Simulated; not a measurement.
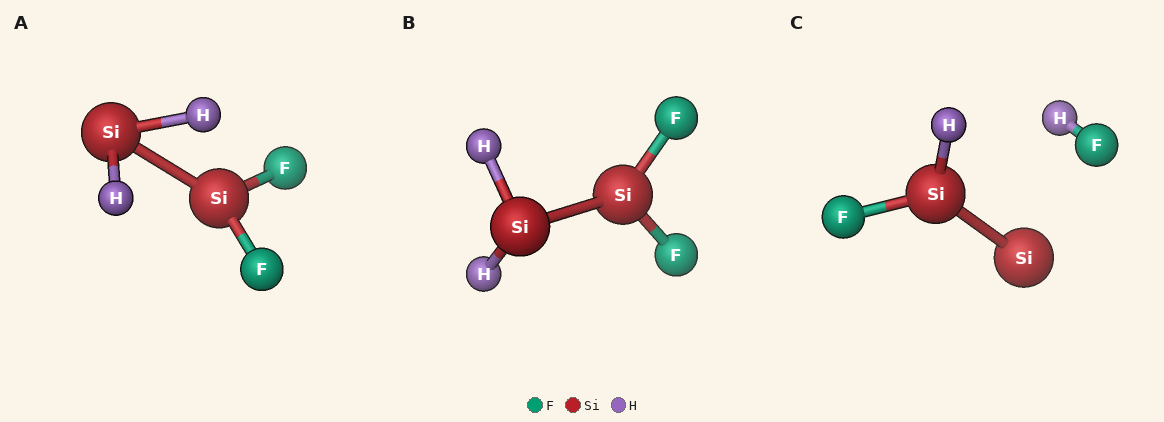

3 stationary structures of one formula. Geometries: PBE0-D4/def2-TZVP. Electronic energies: RHF-CCSD(T) (frozen core)/def2-TZVPP, without zero-point energy. No frequency run is at hand to confirm each as a minimum.

Question: Which structure is the most stable?

Answer: B is lowest (Cs); A lies 0.012 eV above it (C1), C lies 2.942 eV above it (C1).

Run times: 3 timed runs behind this (CCSD(T)/def2-TZVPP; inputs of 6 atoms) took 49 to 65 s of wall time each, on 2 threads of Intel Xeon at 2.5 GHz. The hosts were shared, and the program was a development build.
